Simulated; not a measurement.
**BH3SSi: active-space calculation, by script**

Aim: an active-space calculation, for BH3SSi, run from a script.

Program: an electronic-structure code, driven from Python. Level of theory: CASSCF/def2-SVP. These are calculated values, not measurements.

## Step 1: The structure

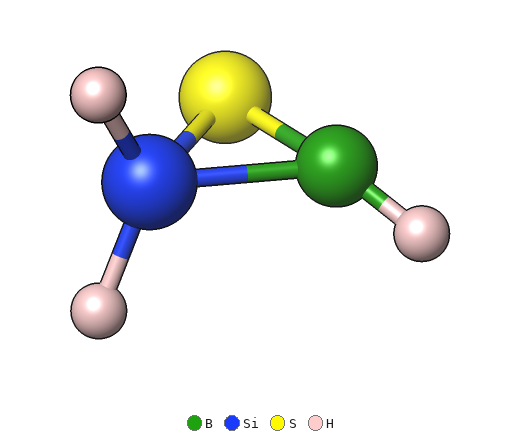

The starting structure, viewed from a chosen angle; boron green, silicon blue, sulfur yellow, hydrogen pink.

The script holds or builds the structure itself.

## Step 2: The script

Input file cas.py:

```python
import dft as az

bh3ssi = (
    az.Crystal.molecule()
    .atom('B', (-0.8121, -0.9086, -0.1365))
    .atom('Si', (0.4305, 0.6222, 0.1994))
    .atom('S', (0.9501, -1.2887, 0.3625))
    .atom('H', (-1.6596, -1.0858, -0.9124))
    .atom('H', (0.921, 1.2728, -1.0414))
    .atom('H', (0.2122, 1.324, 1.4821))
)

calc = (
    bh3ssi.calculation()
    .basis(gaussian='def2-SVP')
    .scf(lower_state_search='light')
    .correlation(active_electrons=4, active_orbitals=5)
)
for method in [None]:
    r = (calc if method is None else calc.correlation(method)).run().report
    space = r['configurations']
    state = space['states'][0]
    print(method or 'casscf', f'total {r["free_energy_ev"] / 27.211386246:.6f} Ha, active-space state {state["energy"]["hartree"]:.6f} Ha, mean field {r["reference_energy_ev"] / 27.211386246:.6f} Ha')
    print('  determinants', state['n_determinants'], ' natural occupations', [round(n, 3) for n in space['natural_occupations']])
```

## Step 3: The input behind the calls

The package turns the script's settings into the engine's input:

```yaml
crystal:
  periodic: [false, false, false]
  atoms:
    - { symbol: B, position_ang: [-0.8121, -0.9086, -0.1365] }
    - { symbol: Si, position_ang: [0.4305, 0.6222, 0.1994] }
    - { symbol: S, position_ang: [0.9501, -1.2887, 0.3625] }
    - { symbol: H, position_ang: [-1.6596, -1.0858, -0.9124] }
    - { symbol: H, position_ang: [0.921, 1.2728, -1.0414] }
    - { symbol: H, position_ang: [0.2122, 1.324, 1.4821] }
basis:
  gaussian:
    orbitals: def2-SVP
correlation:
  active_space:
    window:
      electrons: 4
      orbitals: 5
scf:
  lower_state_search: light
```

## Step 4: The run

Launch:

```sh
python cas.py
```

Standard output:

```text
casscf total -712.656673 Ha, active-space state -712.656673 Ha, mean field -712.615036 Ha
  determinants 100  natural occupations [1.972, 1.965, 0.029, 0.025, 0.009]
```

Wall time 3.3 s (1 thread of AMD EPYC 9B14 (Zen 4), shared host); peak memory 0.19 GiB.

## Step 5: The run's own record

From the engine's report, whether the script printed it or not:

```
             item         value
SCF cycles in all            12
         orbitals            65
total energy (eV)  -19392.37599
```

## Step 6: Results

| quantity | value |
| --- | --- |
| total energy | -19392.3760 eV |
| natural occupations | 1.972, 1.965, 0.029, 0.025, 0.009 |

**Reading.** The natural occupations stay near whole numbers, so one determinant describes the state well. The geometry is a force-field or estimated start, not a minimum of this method, and the basis set is short of its limit. The active space starts as a window about the frontier orbitals and is then optimised, not chosen by chemistry.
